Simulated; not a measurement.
# Electronic density of states of liquid (K,Li)₂CO₃ at 1000 K

Liquid (K,Li)₂CO₃ at 1000 K. The cell, 186 atoms, is a snapshot of molecular dynamics with a classical force field. Calculated with the PBE functional (a plane-wave cutoff of 420 eV and the Γ point alone). The curves show what each element contributes.

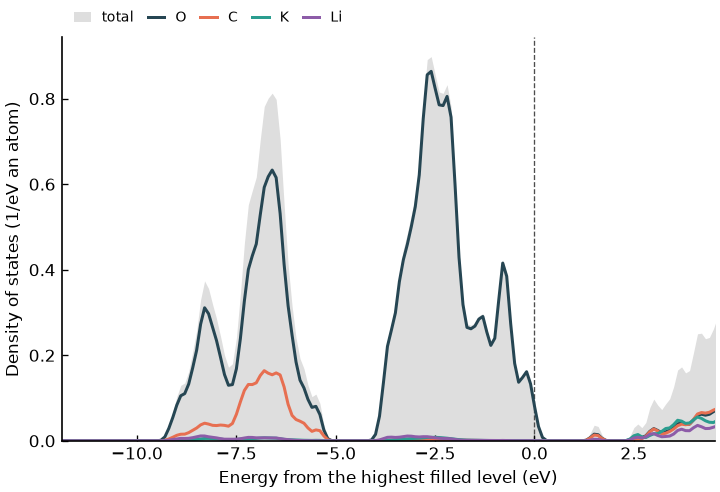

Filled and empty levels are 1.5 eV apart. Only the Γ point was run; other k-points may narrow this a little. The uppermost 1.5 eV of filled states are almost all O p. The coloured curves come from projections on atomic orbitals, which miss part of the empty states. The lone peak at 1.5 eV is a single level: the Γ point catches only the bottom of that band, and more k-points would fill the empty stretch above it. PBE as a rule gives too small a gap. Another cell of the same composition would give somewhat different levels, above all at the edges of the gap, where single levels can stand apart from the rest.

Run time: 61 s on 8 threads of Arm Neoverse V1, shared host (SCF and DOS, PBE, K24Li38C31O93, 186 atoms, k-mesh 1×1×1, cutoff 420 eV).
